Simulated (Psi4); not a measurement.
# Interaction calculation of B2Cl2O2 (part 1 of 3)

B2Cl2O2, SMILES O=BCl.O=BCl, computed with SCS-MP2/jun-cc-pVDZ, RHF (Psi4 1.11).

The geometry comes from this level: GFN2-xTB.

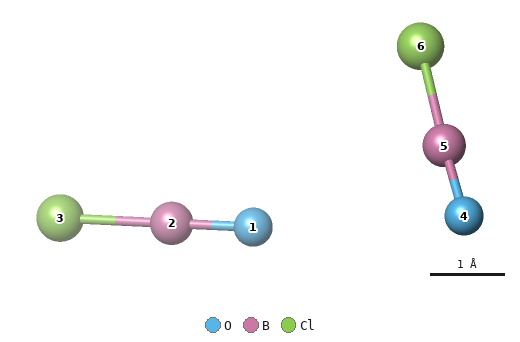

**Figure 1.** The structure as given in the input (ball-and-stick view, seen at a tilt; atoms are numbered from 1 in the order of the input).

## Input file (input.inp)
```
memory 1600 MB

molecule dimer {
  0 1
  O      0.079610    -0.665530    -0.610330
  B     -0.735370    -1.341540    -1.163330
  Cl    -1.851980    -2.264980    -1.920270
  --
  0 1
  O      2.008140     1.059920     2.093480
  B      1.119410     1.634450     1.542780
  Cl    -0.092520     2.475950     0.834390
  symmetry c1
  no_reorient
  no_com
}

set {
  basis       jun-cc-pVDZ
  reference   rhf
  freeze_core true
}

energy('scs-mp2', bsse_type='cp')
```

Hardware: 1 thread of Intel Xeon (Granite Rapids), 160 GiB of memory available, shared host.

Launched with:
```bash
psi4 -n 1 input.inp input.out
```

## What the program printed
```
Psi4 1.11 release

  //>>>>>>>>>>>>>>>>>>>>>>>>>>>>>>>>>>>//
  //   ManyBody Setup: N-Body Levels 2 //
  //<<<<<<<<<<<<<<<<<<<<<<<<<<<<<<<<<<<//

    Model chemistry "(auto)" (§A):          3
        Number of 1-body computations:      2 (nocp: 0, cp: 2, vmfc_compute: 0)
        Number of 2-body computations:      1 (nocp: 0, cp: 1, vmfc_compute: 0)

    -----------------------------------------------------------------------
                               Psi4 1.11 release

    h
    h
    h

    -----------------------------------------------------------------------

    Memory:     1.5 GiB
    Threads:    1
                ecpint, einsums, f̶o̶r̶t̶e̶, gauxc, gcp, g̶d̶m̶a̶, geometric, g̶p̶u̶_̶d̶f̶c̶c̶,
                i̶n̶t̶e̶g̶r̶a̶t̶o̶r̶x̶x̶, i̶p̶i̶, libefp, m̶d̶i̶, m̶p̶2̶d̶, m̶r̶c̶c̶, ooo,
                o̶p̶e̶n̶f̶e̶r̶m̶i̶o̶n̶p̶s̶i̶4̶, pcmsolver, p̶s̶i̶4̶f̶o̶c̶k̶c̶i̶, p̶s̶i̶x̶a̶s̶,
                p̶y̶e̶i̶n̶s̶u̶m̶s̶, r̶e̶s̶p̶, s̶i̶m̶i̶n̶t̶, s̶n̶s̶m̶p̶2̶,
                v̶2̶r̶d̶m̶_̶c̶a̶s̶s̶c̶f̶

   => Loading Basis Set <=

    Name: JUN-CC-PVDZ
    Role: ORBITAL
    Keyword: BASIS

         ---------------------------------------------------------
                                   SCF
                              RHF Reference
                        1 Threads,   1525 MiB Core
         ---------------------------------------------------------

  ==> Geometry <==

    Molecular point group: c1
    Full point group: C1

    Geometry (in Bohr), charge = 0, multiplicity = 1:

       Center              X                  Y                   Z               Mass
    ------------   -----------------  -----------------  -----------------  -----------------
      Gh(O)           0.150441096848    -1.257669428276    -1.153356546151    15.994914619570
      Gh(B)          -1.389647900878    -2.535143186347    -2.198375093529    11.009305360000
      Gh(CL)         -3.499734989825    -4.280191879640    -3.628784386933    34.968852682000
         O            3.794834621577     2.002958514895     3.956103849124    15.994914619570
         B            2.115378322099     3.088662865754     2.915431671834    11.009305360000
         CL          -0.174837461127     4.678867400327     1.576768581821    34.968852682000

  Running in c1 symmetry.

  Rotational constants: A =      0.15196  B =      0.02016  C =      0.01795 [cm^-1]
  Rotational constants: A =   4555.57731  B =    604.50695  C =    538.08681 [MHz]
  Nuclear repulsion =   70.665060152398183

  Charge       = 0
  Multiplicity = 1
  Electrons    = 30
  Nalpha       = 15
  Nbeta        = 15

  ==> Algorithm <==

  SCF Algorithm Type is PK.
  DIIS enabled.
  MOM disabled.
  Fractional occupation disabled.
  Guess Type is SAD.
  Energy threshold   = 1.00e-08
  Density threshold  = 1.00e-08
  Integral threshold = 1.00e-12

  ==> Primary Basis <==

  Basis Set: JUN-CC-PVDZ
    Blend: JUN-CC-PVDZ
    Number of shells: 52
    Number of basis functions: 116
    Number of Cartesian functions: 122
    Spherical Harmonics?: true
    Max angular momentum: 2

  ==> Integral Setup <==

  Using in-core PK algorithm.
   Calculation information:
      Number of atoms:                   6
      Number of AO shells:              52
      Number of primitives:            200
      Number of atomic orbitals:       122
      Number of basis functions:       116

      Integral cutoff                 1.00e-12
      Number of threads:                 1

  Performing in-core PK
  Using 46056582 doubles for integral storage.
  We computed 774586 shell quartets total.
  Whereas there are 950131 unique shell quartets.

  ==> DiskJK: Disk-Based J/K Matrices <==

    J tasked:                  Yes
    K tasked:                  Yes
    wK tasked:                  No
    Memory [MiB]:             1144
    Schwarz Cutoff:          1E-12

  Minimum eigenvalue in the overlap matrix is 7.3123070033E-04.
  Reciprocal condition number of the overlap matrix is 1.1616688750E-04.
    Using symmetric orthogonalization.

  ==> Pre-Iterations <==

  SCF Guess: Superposition of Atomic Densities via on-the-fly atomic UHF (no occupation information).

   -------------------------
    Irrep   Nso     Nmo
   -------------------------
     A        116     116
   -------------------------
    Total     116     116
   -------------------------

  ==> Iterations <==

                        Total Energy        Delta E     RMS |[F,P]|

   @RHF iter SAD:  -558.39634715112425   -5.58396e+02   0.00000e+00
   @RHF iter   1:  -559.00580488957098   -6.09458e-01   4.89515e-03 ADIIS/DIIS
   @RHF iter   2:  -559.03833691605121   -3.25320e-02   4.51599e-03 ADIIS/DIIS
   @RHF iter   3:  -559.14153070708664   -1.03194e-01   1.99151e-04 ADIIS/DIIS
   @RHF iter   4:  -559.14214740236071   -6.16695e-04   6.53195e-05 DIIS
   @RHF iter   5:  -559.14221576377258   -6.83614e-05   2.23289e-05 DIIS
   @RHF iter   6:  -559.14222509123590   -9.32746e-06   5.31321e-06 DIIS
   @RHF iter   7:  -559.14222548127066   -3.90035e-07   1.28857e-06 DIIS
   @RHF iter   8:  -559.14222550156978   -2.02991e-08   3.03310e-07 DIIS
   @RHF iter   9:  -559.14222550278578   -1.21599e-09   4.76549e-08 DIIS
   @RHF iter  10:  -559.14222550283091   -4.51337e-11   9.36658e-09 DIIS
  Energy and wave function converged.

  ==> Post-Iterations <==

    Orbital Energies [Eh]
    ---------------------

    Doubly Occupied:

       1A   -104.904060     2A    -20.568645     3A    -10.634175
       4A     -8.101865     5A     -8.098415     6A     -8.098414
       7A     -7.704913     8A     -1.342954     9A     -1.196543
      10A     -0.689666    11A     -0.630192    12A     -0.579057
      13A     -0.579048    14A     -0.499900    15A     -0.499876

    Virtual:

      16A      0.027206    17A      0.040378    18A      0.047068
      19A      0.051494    20A      0.064596    21A      0.068075
      22A      0.071976    23A      0.096978    24A      0.123511
      25A      0.144481    26A      0.146561    27A      0.147991
      28A      0.153915    29A      0.159361    30A      0.171602
      31A      0.175742    32A      0.179028    33A      0.200544
      34A      0.207024    35A      0.210784    36A      0.223888
      37A      0.256855    38A      0.270479    39A      0.279061
      40A      0.291449    41A      0.313486    42A      0.359244
      43A      0.388550    44A      0.400611    45A      0.426929
      46A      0.482051    47A      0.535404    48A      0.551267
      49A      0.567611    50A      0.572736    51A      0.578169
      52A      0.602824    53A      0.700890    54A      0.730800
      55A      0.788925    56A      0.792400    57A      0.803336
      58A      0.830873    59A      0.870275    60A      0.876238
      61A      0.892078    62A      0.905784    63A      0.936046
      64A      0.969028    65A      1.002955    66A      1.011673
      67A      1.084954    68A      1.133583    69A      1.191690
      70A      1.198438    71A      1.279105    72A      1.413214
      73A      1.431384    74A      1.454164    75A      1.471275
      76A      1.481514    77A      1.515845    78A      1.519156
      79A      1.544089    80A      1.670070    81A      1.682270
      82A      1.854720    83A      1.891396    84A      1.911012
      85A      2.125425    86A      2.125522    87A      2.141053
      88A      2.150487    89A      2.172716    90A      2.423941
      91A      2.474359    92A      2.516709    93A      2.522116
      94A      2.925784    95A      3.009994    96A      3.011620
      97A      3.217994    98A      3.429051    99A      3.433325
     100A      3.471958   101A      4.006699   102A      4.198028
     103A      4.198632   104A      4.725933   105A      4.727784
     106A      5.368092   107A      5.514620   108A      5.532685
     109A      6.589053   110A      7.978911   111A     12.568410
     112A     23.931524   113A     23.941432   114A     24.631695
     115A     33.455321   116A    156.810575

    Final Occupation by Irrep:
              A
    DOCC [    15 ]
    NA   [    15 ]
    NB   [    15 ]

  @RHF Final Energy:  -559.14222550283091

   => Energetics <=

    Nuclear Repulsion Energy =             70.6650601523981834
    One-Electron Energy =                -911.3591297050197682
    Two-Electron Energy =                 281.5518440497906454
    Total Energy =                       -559.1422255028310246

Computation Completed

Properties will be evaluated at   0.000000,   0.000000,   0.000000 [a0]

Properties computed using the SCF density matrix

 Multipole Moments:

 ------------------------------------------------------------------------------------
     Multipole            Electronic (a.u.)      Nuclear  (a.u.)        Total (a.u.)
 ------------------------------------------------------------------------------------

 L = 1.  Multiply by 2.5417464519 to convert [e a0] to [Debye]
 Dipole X            :        -38.8886203           37.9633317           -0.9252886
 Dipole Y            :       -110.4123625          111.0077283            0.5953657
 Dipole Z            :        -73.6069827           73.0310550           -0.5759276
 Magnitude           :                                                    1.2418985

 ------------------------------------------------------------------------------------

	total time  =          7 seconds =       0.12 minutes
 MINTS: Wrapper to libmints.

   Calculation information:
      Number of threads:                 1
      Number of atoms:                   6
      Number of AO shells:              52
      Number of SO shells:              52
      Number of primitives:            200
      Number of atomic orbitals:       122
      Number of basis functions:       116

      Number of irreps:                  1
      Integral cutoff                 1.00e-12
      Number of functions per irrep: [ 116 ]

 OEINTS: Overlap, kinetic, potential, dipole, and quadrupole integrals
         stored in file 35.

      Computing two-electron integrals...done
      Computed 18108299 non-zero two-electron integrals.
        Stored in file 33.

  Module OCC Options:
  ----------------------------------------------------------------------------
  ACTIVE                        => (empty)
  BASIS_RELATIVISTIC            => (empty)
  BENCH                         => (empty)
  CACHELEVEL                    => (empty)
  CCL_ENERGY                    => (empty)
  CC_MAXITER                    => (empty)
  CC_TYPE                       => (empty)
  CEPA_OS_SCALE                 => (empty)
  CEPA_SOS_SCALE                => (empty)
  CEPA_SS_SCALE                 => (empty)
  CEPA_TYPE                     => (empty)
  CI_TYPE                       => (empty)
  CUBEPROP_BASIS_FUNCTIONS      => (empty)
  CUBEPROP_FILEPATH             => (empty)
  CUBEPROP_ISOCONTOUR_THRESHOLD => (empty)
  CUBEPROP_ORBITALS             => (empty)
  CUBEPROP_TASKS                => (empty)
  CUBIC_BASIS_TOLERANCE         => (empty)
  CUBIC_BLOCK_MAX_POINTS        => (empty)
  CUBIC_GRID_OVERAGE            => (empty)
  CUBIC_GRID_SPACING            => (empty)
  CUTOFF                        => (empty)
  DDX                           => (empty)
  DEBUG                         => (empty)
  DERTYPE                       => (empty)
  DF_BASIS_CC                   => (empty)
  DIE_IF_NOT_CONVERGED          => (empty)
  DIIS_MAX_VECS                 => (empty)
  DIIS_MIN_VECS                 => (empty)
  DKH_ORDER                     => (empty)
  DOCC                          => (empty)
  DO_DIIS                       => (empty)
  DO_LEVEL_SHIFT                => (empty)
  DO_SCS                        => (empty)
  DO_SOS                        => (empty)
  E3_SCALE                      => (empty)
  EA_POLES                      => (empty)
  EKT_EA                        => (empty)
  EKT_IP                        => (empty)
  EP_EA_POLES                   => (empty)
  EP_IP_POLES                   => (empty)
  EP_MAXITER                    => (empty)
  EXTERNAL_POTENTIAL_SYMMETRY   => (empty)
  E_CONVERGENCE                 => 1e-06           !
  FREEZE_CORE                   => TRUE            !
  FREEZE_CORE_POLICY            => (empty)
  FROZEN_DOCC                   => (empty)
  FROZEN_UOCC                   => (empty)
  INTEGRAL_PACKAGE              => (empty)
  IP_POLES                      => (empty)
  LEVEL_SHIFT                   => (empty)
  LITERAL_CFOUR                 => (empty)
  LS_THC_BASIS_TOLERANCE        => (empty)
  LS_THC_DF                     => (empty)
  LS_THC_PRUNING_SCHEME         => (empty)
  LS_THC_RADIAL_POINTS          => (empty)
  LS_THC_SPHERICAL_POINTS       => (empty)
  LS_THC_S_EPSILON              => (empty)
  LS_THC_WEIGHTS_TOLERANCE      => (empty)
  MAT_NUM_COLUMN_PRINT          => (empty)
  MAX_MOGRAD_CONVERGENCE        => (empty)
  MAX_RADIAL_MOMENT             => (empty)
  MBIS_D_CONVERGENCE            => (empty)
  MBIS_MAXITER                  => (empty)
  MBIS_PRUNING_SCHEME           => (empty)
  MBIS_RADIAL_POINTS            => (empty)
  MBIS_SPHERICAL_POINTS         => (empty)
  MOGRAD_DAMPING                => (empty)
  MOLDEN_WITH_VIRTUAL           => (empty)
  MO_MAXITER                    => (empty)
  MO_READ                       => (empty)
  MO_STEP_MAX                   => (empty)
  MO_WRITE                      => (empty)
  MP2_OS_SCALE                  => (empty)
  MP2_SOS_SCALE                 => (empty)
  MP2_SOS_SCALE2                => (empty)
  MP2_SS_SCALE                  => (empty)
  MP2_TYPE                      => (empty)
  MP_TYPE                       => (empty)
  NAT_ORBS                      => (empty)
  NUM_FROZEN_DOCC               => (empty)
  NUM_FROZEN_UOCC               => (empty)
  NUM_GPUS                      => (empty)
  OCC_ORBS_PRINT                => (empty)
  OEPROP                        => (empty)
  OPT_METHOD                    => (empty)
  ORBITAL_OPTIMIZER_PACKAGE     => (empty)
  ORB_OPT                       => FALSE           !
  ORB_RESP_SOLVER               => (empty)
  ORTH_TYPE                     => (empty)
  OS_SCALE                      => (empty)
  PARENT_SYMMETRY               => (empty)
  PCG_BETA_TYPE                 => (empty)
  PCG_CONVERGENCE               => (empty)
  PCG_MAXITER                   => (empty)
  PCM                           => (empty)
  PE                            => (empty)
  PRINT                         => (empty)
  PRINT_NOONS                   => (empty)
  PROPERTIES                    => (empty)
  PROPERTIES_ORIGIN             => (empty)
  PUREAM                        => (empty)
  QC_MODULE                     => (empty)
  RAS1                          => (empty)
  RAS2                          => (empty)
```

Timing: the Psi4 run behind this (6 atoms in its input) took 59 s of wall time on one thread of Intel Xeon 6975P-C (Granite Rapids). The machine was shared with other jobs, which can slow a run.
